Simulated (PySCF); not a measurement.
# C4H9BN2: NMR shielding calculation

The run: NMR shielding calculation of C4H9BN2, SMILES C=CN1BNCC1. Method and program: GIAO PBE0/def2-SVP NMR shielding, non-relativistic, gas phase (PySCF 2.14.0).

The run did not end well. The geometry comes from this level: GFN2-xTB.

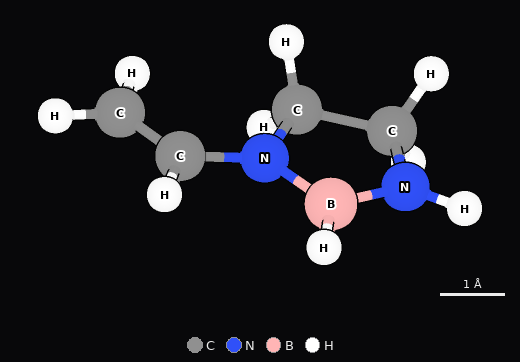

*The structure (ball-and-stick view, seen at a tilt).*

### Input file
```
{"job": {"kind": "nmr", "xc": "PBE0", "basis": "def2-SVP", "pop": true, "scf": {"max_cycle": 8}}, "charge": 0, "multiplicity": 1}
C      2.531118    -0.508799     0.341752
C      1.585305    -0.596479    -0.590694
N      0.276795    -0.205527    -0.475245
B     -0.768608    -0.291366    -1.432289
N     -1.923474     0.210529    -0.833141
C     -1.703250     0.633811     0.533753
C     -0.201627     0.383898     0.764577
H      3.528569    -0.851750     0.138676
H      2.355018    -0.104076     1.322035
H      1.814897    -1.013400    -1.562308
H     -0.674813    -0.705781    -2.515279
H     -2.854295     0.299940    -1.199157
H     -1.961806     1.691823     0.667344
H     -2.316748     0.047630     1.230394
H     -0.030272    -0.298719     1.604328
H      0.335593     1.317210     0.970041
```

The first line tells a small driver script what to run in PySCF; the rest is the geometry in Å.

Run on 1 CPU thread, shared host.

Run as:
```bash
OMP_NUM_THREADS=1 python <driver script> task.json out
```

### The program's output
```
final grid: 126376 points
cycle   1  E = -291.6402245937  dE =  9.978e-01  |g| = 4.003e-01  |ddm| = 4.176e+00
cycle   2  E = -291.6381364041  dE =  2.088e-03  |g| = 4.281e-01  |ddm| = 8.286e-01
cycle   3  E = -291.6819542398  dE = -4.382e-02  |g| = 7.708e-02  |ddm| = 4.195e-01
cycle   4  E = -291.6831950724  dE = -1.241e-03  |g| = 3.281e-02  |ddm| = 1.034e-01
cycle   5  E = -291.6834434963  dE = -2.484e-04  |g| = 1.090e-02  |ddm| = 3.800e-02
cycle   6  E = -291.6834687079  dE = -2.521e-05  |g| = 2.345e-03  |ddm| = 1.008e-02
cycle   7  E = -291.6834698702  dE = -1.162e-06  |g| = 5.840e-04  |ddm| = 2.350e-03
cycle   8  E = -291.6834699586  dE = -8.843e-08  |g| = 1.589e-04  |ddm| = 7.547e-04
SCF not converged, last energy = -291.6834699586
```

### Outcome

- outcome: not converged
- total energy: −291.683470 hartree
- HOMO: −5.59 eV
- LUMO: 0.97 eV
- dipole moment: 2.29 D
- wall time: 7 s
- peak memory: 0.62 GiB

Some settings of this run were drawn to be unusual or wrong. The run did not converge. At least one of its steps failed, so the values that rest on that step are not results.

Hardware used: one thread of AMD EPYC 7B13. The machine was shared with other jobs.
